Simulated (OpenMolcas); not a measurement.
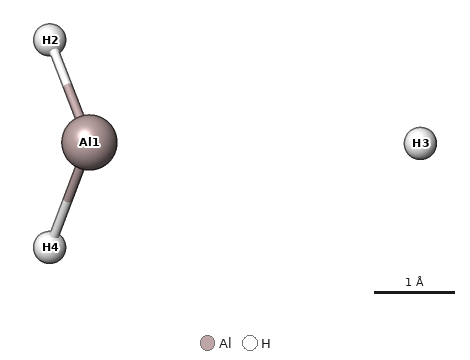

Figure 1. The input geometry (ball-and-stick view, seen on its broad side; atoms are numbered from 1 in the order of the input). Sticks mark near contacts. Bond lengths as drawn: Al–H 1.68 Å.

## Single-point calculation of AlH$_{3}$ (charge −1)

System: AlH$_{3}$, charge −1, multiplicity 2.
Method: FCI/3-21G, ROHF (OpenMolcas 26.06).

A bond length was changed on purpose from its optimised value.

**The program's output**
```
--- Start Module: gateway ---

                                              &GATEWAY

                       available to each process: 1.9 GB of memory, 1 thread

 Basis Set     1 Label: AL.3-21G
 Basis set is read from library:.
 basistype.tbl is not found

 Basis Set     2 Label: H.3-21G
 Basis set is read from library:.
 basistype.tbl is not found

++    Symmetry information:
      ---------------------

                    Character Table for C1

                             E
                    a        1  x, y, xy, Rz, z, xz, Ry, yz, Rx, I
--

++    Basis set information:
      ----------------------

      Basis set label: AL.3-21G.........

      Electronic valence basis set:
      ------------------
      Associated Effective Charge  13.000000 au
      Associated Actual Charge     13.000000 au
      Nuclear Model: Point charge

      Shell  nPrim  nBasis  Cartesian Spherical Contaminant
         s       9       4        X
         p       6       3        X

      Basis set label: H.3-21G.........

      Electronic valence basis set:
      ------------------
      Associated Effective Charge   1.000000 au
      Associated Actual Charge      1.000000 au
      Nuclear Model: Point charge

      Shell  nPrim  nBasis  Cartesian Spherical Contaminant
         s       3       2        X
--

++    Molecular structure info:
      -------------------------

                    ************************************************
                    **** Cartesian Coordinates / bohr, angstrom ****
                    ************************************************

     Center  Label                x              y              z                     x              y              z
        1      AL1              3.066107       4.089677      -1.594740              1.622514       2.164164      -0.843900
        2      H2               4.262266       4.654176       1.299754              2.255494       2.462884       0.687800
        3      H3              -2.551338      -1.292308       0.095431             -1.350110      -0.683860       0.050500
        4      H4               5.334364       2.236026      -2.842772              2.822824       1.183254      -1.504330

                    ***************************************
                    *    InterNuclear Distances / bohr    *
                    ***************************************

               1 AL1           2 H2            3 H3            4 H4
    1 AL1      0.000000
    2 H2       3.182381        0.000000
    3 H3       7.961039        9.123391        0.000000
    4 H4       3.184116        4.915014        9.125047        0.000000

                    *******************************************
                    *    InterNuclear Distances / angstrom    *
                    *******************************************

               1 AL1           2 H2            3 H3            4 H4
    1 AL1      0.000000
    2 H2       1.684043        0.000000
    3 H3       4.212800        4.827891        0.000000
    4 H4       1.684962        2.600913        4.828767        0.000000
--

            Nuclear Potential Energy             10.22336513 au

--- Stop Module: gateway /rc=_RC_ALL_IS_WELL_ ---

--- Start Module: seward ---

                                              &SEWARD

                       available to each process: 1.9 GB of memory, 1 thread

               SEWARD will generate:
                  Multipole Moment integrals up to order  2
                  Kinetic Energy integrals
                  Nuclear Attraction integrals (point charge)
                  One-Electron Hamiltonian integrals
                  Velocity integrals
                  Orbital angular momentum around (  2.9938   3.8656  -1.4827 )
                  Velocity quadrupole around (  2.9938   3.8656  -1.4827 )
                  Two-Electron Repulsion integrals

                   Integrals are discarded if absolute value <: 1.00E-14
                   Integral cutoff threshold is set to       <: 1.00E-16

            Nuclear Potential Energy             10.22336513 au

      Basis set specifications :
      Symmetry species         a
      Basis functions           19

--- Stop Module: seward /rc=_RC_ALL_IS_WELL_ ---

--- Start Module: rasscf ---

                                              &RASSCF

                       available to each process: 1.9 GB of memory, 1 thread

      Header of the ONEINT file:
      --------------------------

      OrdInt status: non-squared

      Cartesian coordinates in angstrom:
      -----------------------------------------------------
      No.  Label        X            Y            Z
      -----------------------------------------------------
       1   AL1        1.62251400   2.16416400  -0.84390000
       2   H2         2.25549400   2.46288400   0.68780000
       3   H3        -1.35011000  -0.68386000   0.05050000
       4   H4         2.82282400   1.18325400  -1.50433000
      -----------------------------------------------------
      Nuclear repulsion energy =   10.22336513

++    Wave function specifications:
      -----------------------------

      Number of closed shell electrons          10
      Number of electrons in active shells       7
      Max number of holes in RAS1 space          0
      Max nr of electrons in RAS3 space          0
      Number of inactive orbitals                5
      Number of active orbitals                 14
      Number of secondary orbitals               0
      Spin quantum number                      0.5
      State symmetry                             1
--

++    Orbital specifications:
      -----------------------

      Symmetry species                           1
                                                 a
      Frozen orbitals                            0
      Inactive orbitals                          5
      Active orbitals                           14
      RAS1 orbitals                              0
      RAS2 orbitals                             14
      RAS3 orbitals                              0
      Secondary orbitals                         0
      Deleted orbitals                           0
      Number of basis functions                 19
--

++    CI expansion specifications:
      ----------------------------

      Number of CSFs                        182182
      Number of determinants                364364
      Number of root(s) required                 3
      Root chosen for geometry opt.              3
      CI roots used                              1     2     3
      weights                                0.333 0.333 0.333
      highest root included in the CI            3
      max. size of the explicit Hamiltonian    200
--

++    Optimization specifications:
      ----------------------------

      RASSCF algorithm: Conventional
      Maximum number of macro iterations       200
      Maximum number of SX iterations          100
      Threshold for RASSCF energy            1.000E-08
      Threshold for max MO rotation          1.000E-01
      Threshold for max BLB element          1.000E-04
      Level shift parameter                  5.000E-01
      Make Quasi-Newton update
--

      The MO-coefficients are taken from the file:
      step1.RasOrb
      Title: RASSCF canonical orbitals for CASPT2

      Total molecular charge   -1.00

      ************************************************************************************************************************
      *                                            Wave function control section                                             *
      ************************************************************************************************************************

                                         CASCI only, no orbital optimization will be done.
                                         -------------------------------------------------

          iter iter root      energy       change     param      element    value   shift minimum  type update hh:mm:ss
 Nr of preliminary CI iterations:  14
        1   1    0    0  -242.21178769    0.00E+00   0.00E+00    3  14 1 -5.76E-03*  0.00   0.00    SX    NO    0:00:10

      ************************************************************************************************************************
                                                      Wave function printout:
                       occupation of active orbitals, and spin coupling of open shells (u,d: Spin up or down)
      ************************************************************************************************************************

      Note: transformation to natural orbitals
      has been made, which may change the order of the CSFs.

      printout of CI-coefficients larger than  0.05 for root  1
      energy=    -242.235274
      conf/sym  11111111111111     Coeff  Weight
             1  222u0000000000  -0.92777 0.86075
             2  22u20000000000   0.10198 0.01040
             6  22udu000000000  -0.18745 0.03514
            15  22uud000000000  -0.12597 0.01587
            24  220u2000000000  -0.12648 0.01600
            26  u2du2000000000   0.05240 0.00275
           139  220u0200000000  -0.07114 0.00506

      printout of CI-coefficients larger than  0.05 for root  2
      energy=    -242.224505
      conf/sym  11111111111111     Coeff  Weight
             1  222u0000000000   0.24857 0.06179
             2  22u20000000000   0.30064 0.09038
             5  2220u000000000   0.09546 0.00911
             6  22udu000000000  -0.72678 0.52822
            15  22uud000000000  -0.48428 0.23453
           793  22ud0000u00000   0.09846 0.00969

      printout of CI-coefficients larger than  0.05 for root  3
      energy=    -242.175584
      conf/sym  11111111111111     Coeff  Weight
             2  22u20000000000  -0.31881 0.10164
             5  2220u000000000   0.07814 0.00611
             6  22udu000000000  -0.57832 0.33445
            15  22uud000000000   0.68145 0.46437
            17  u22ud000000000   0.09025 0.00814
           793  22ud0000u00000   0.07177 0.00515
          4281  220uu00000d000   0.05105 0.00261

      Natural orbitals and occupation numbers for root  1
      sym 1:   1.971767   1.962549   1.865317   1.000001   0.101666   0.037498   0.030264   0.005800   0.002599   0.006050
               0.012716   0.000134   0.002661   0.000979

      Natural orbitals and occupation numbers for root  2
      sym 1:   1.964782   1.952217   1.071106   1.305935   0.615762   0.030677   0.033031   0.006583   0.005753   0.005933
               0.005008   0.000500   0.001350   0.001363

      Natural orbitals and occupation numbers for root  3
      sym 1:   1.957032   1.947175   1.008737   1.178232   0.803167   0.030700   0.039742   0.005733   0.010751   0.005953
               0.008539   0.001895   0.001020   0.001325

      ************************************************************************************************************************
      *                                                    Final results                                                     *
      ************************************************************************************************************************

++    Final optimization conditions:
      ------------------------------

      Average CI energy                            -242.21178769
      RASSCF energy for state  3                   -242.17558400
      Super-CI energy                                 0.00000000
      RASSCF energy change                            0.00000000
      Max change in MO coefficients               0.000E+00
      Max non-diagonal density matrix element     0.000E+00
      Maximum BLB matrix element                 -5.762E-03
      (orbital pair   3,  14 in symmetry   1)
      Norm of electronic gradient            1.366E-02
--

      Final state energy(ies):
      ------------------------

::    RASSCF root number  1 Total energy:   -242.23527380
::    RASSCF root number  2 Total energy:   -242.22450528
::    RASSCF root number  3 Total energy:   -242.17558400
      Von Neumann Entropy (Root   1) =  1.18597

      Mulliken population analysis for root number:  1
      -----------------------------------------------

++    Molecular charges:
      ------------------

      Mulliken charges per centre
      ---------------------------

                AL1     H2      H3      H4
      Total   13.3788  1.2986  1.0241  1.2985

      N-E     -0.3788 -0.2986 -0.0241 -0.2985

      Total electronic charge=   17.000000

      Total            charge=   -1.000000
--

      Expectation values of various properties for root number:  1
      -----------------------------------------------------------

++    Molecular properties:
      ---------------------

      Charge (e):
                      =   -1.0000
      Dipole Moment (debye):
      Origin of the operator (angstrom)=    1.5842    2.0456   -0.7846
                   X=  7.5981E-01               Y= -2.9155E-01               Z=  3.6936E-01           Total=  8.9372E-01
      Center of Charge (angstrom)
                     X=    1.42605816               Y=    2.10628782               Z=   -0.86149274
      Quadrupole Moment (debye*angstrom):
      Origin of the operator (angstrom)=    1.5842    2.0456   -0.7846
                  XX= -2.8664E+01              XY=  2.7855E+00              XZ= -2.0201E+00              YY= -2.3176E+01
                  YZ= -1.5858E+00              ZZ= -2.6723E+01
      In traceless form (debye*angstrom)
                  XX= -3.7150E+00              XY=  4.1783E+00              XZ= -3.0302E+00              YY=  4.5176E+00
                  YZ= -2.3786E+00              ZZ= -8.0258E-01
--

      Mulliken spin population analysis for root number:  1
      ---------------------------------------------------

++    Molecular charges:
      ------------------

      Mulliken spin population per centre
      ---------------------------

                AL1     H2      H3      H4
      Total    0.1063  0.0005  0.8927  0.0005

      Total electronic spin=    1.000000
--

      Von Neumann Entropy (Root   2) =  1.77195

      Mulliken population analysis for root number:  2
      -----------------------------------------------

++    Molecular charges:
      ------------------

      Mulliken charges per centre
      ---------------------------

                AL1     H2      H3      H4
      Total   13.4926  1.2242  1.0590  1.2241

      N-E     -0.4926 -0.2242 -0.0590 -0.2241

      Total electronic charge=   17.000000

      Total            charge=   -1.000000
--

      Expectation values of various properties for root number:  2
      -----------------------------------------------------------

++    Molecular properties:
      ---------------------

      Charge (e):
                      =   -1.0000
      Dipole Moment (debye):
      Origin of the operator (angstrom)=    1.5842    2.0456   -0.7846
                   X= -4.8767E-01               Y=  7.9901E-01               Z= -5.9034E-01           Total=  1.1067E+00
      Center of Charge (angstrom)
                     X=    1.68577462               Y=    1.87924057               Z=   -0.66168796
      Quadrupole Moment (debye*angstrom):
      Origin of the operator (angstrom)=    1.5842    2.0456   -0.7846
                  XX= -2.8198E+01              XY= -2.2145E+00              XZ=  7.7419E-01              YY= -2.7892E+01
                  YZ=  4.2610E-01              ZZ= -2.6230E+01
      In traceless form (debye*angstrom)
                  XX= -1.1368E+00              XY= -3.3218E+00              XZ=  1.1613E+00              YY= -6.7866E-01
                  YZ=  6.3915E-01              ZZ=  1.8155E+00
--

      Mulliken spin population analysis for root number:  2
      ---------------------------------------------------

++    Molecular charges:
      ------------------

      Mulliken spin population per centre
      ---------------------------

                AL1     H2      H3      H4
      Total    1.1938  0.0042 -0.2022  0.0042

      Total electronic spin=    1.000000
--

      Von Neumann Entropy (Root   3) =  1.89483

      Mulliken population analysis for root number:  3
      -----------------------------------------------

++    Molecular charges:
      ------------------

      Mulliken charges per centre
      ---------------------------

                AL1     H2      H3      H4
      Total   13.5329  1.1861  1.0949  1.1861

      N-E     -0.5329 -0.1861 -0.0949 -0.1861

      Total electronic charge=   17.000000

      Total            charge=   -1.000000
--

      Expectation values of various properties for root number:  3
      -----------------------------------------------------------

++    Molecular properties:
      ---------------------

      Charge (e):
                      =   -1.0000
      Dipole Moment (debye):
      Origin of the operator (angstrom)=    1.5842    2.0456   -0.7846
                   X=  2.6748E-01               Y=  9.9081E-01               Z= -5.0716E-01           Total=  1.1448E+00
      Center of Charge (angstrom)
                     X=    1.52855661               Y=    1.83930879               Z=   -0.67900666
      Quadrupole Moment (debye*angstrom):
      Origin of the operator (angstrom)=    1.5842    2.0456   -0.7846
                  XX= -2.9471E+01              XY= -4.0093E+00              XZ=  1.3793E+00              YY= -2.9656E+01
                  YZ=  1.2455E+00              ZZ= -2.6117E+01
      In traceless form (debye*angstrom)
                  XX= -1.5844E+00              XY= -6.0139E+00              XZ=  2.0690E+00              YY= -1.8615E+00
                  YZ=  1.8682E+00              ZZ=  3.4459E+00
--

      Mulliken spin population analysis for root number:  3
      ---------------------------------------------------

++    Molecular charges:
      ------------------

      Mulliken spin population per centre
      ---------------------------

                AL1     H2      H3      H4
      Total    0.1712 -0.0176  0.8641 -0.0176

      Total electronic spin=    1.000000
--

      Average orbitals are written to the RASORB file
      Natural orbitals for root   1 are written to the RASORB.1 file
      Natural orbitals for root   2 are written to the RASORB.2 file
      Natural orbitals for root   3 are written to the RASORB.3 file
      Spin density orbitals for root   1 are written to the SPDORB.1 file
      Spin density orbitals for root   2 are written to the SPDORB.2 file
      Spin density orbitals for root   3 are written to the SPDORB.3 file

--- Stop Module: rasscf /rc=_RC_ALL_IS_WELL_ ---
           step2.SpdOrb.1 step2.SpdOrb.2 step2.SpdOrb.3 xmldump
--- Module rasscf spent 12 seconds ---

.##################.
.# Happy landing! #.
.##################.

    Timing: Wall=13.33 User=12.46 System=0.87
```

The run was set up as follows.

**Input file**
```
&GATEWAY
  BasLib=$CurrDir
  Coord
  4
  bohr
  Al     3.06610709     4.08967725    -1.59473988
  H      4.26226594     4.65417624     1.29975363
  H     -2.55133814    -1.29230811     0.09543117
  H      5.33436426     2.23602600    -2.84277170
  Basis=3-21G
  Group=NoSym

&SEWARD

&RASSCF
  FileOrb=$CurrDir/step1.RasOrb
  Spin=2
  Nactel=7 0 0
  Inactive=5
  Ras2=14
  CIRoot=3 3 1
  OrbListing=Nothing
  CIOnly
```

Launch command:
```bash
export MOLCAS_MEM=1860
pymolcas step2.input > step2.log
```

**Summary**

| quantity | value |
| --- | --- |
| outcome | converged |
| total energy | −242.235274 hartree |
| basis functions | 19 |
| hardware | 1 thread of Arm Neoverse V1, 24 GiB of memory available, shared host |
| wall time | 14 s |
| peak memory | 0.37 GiB |
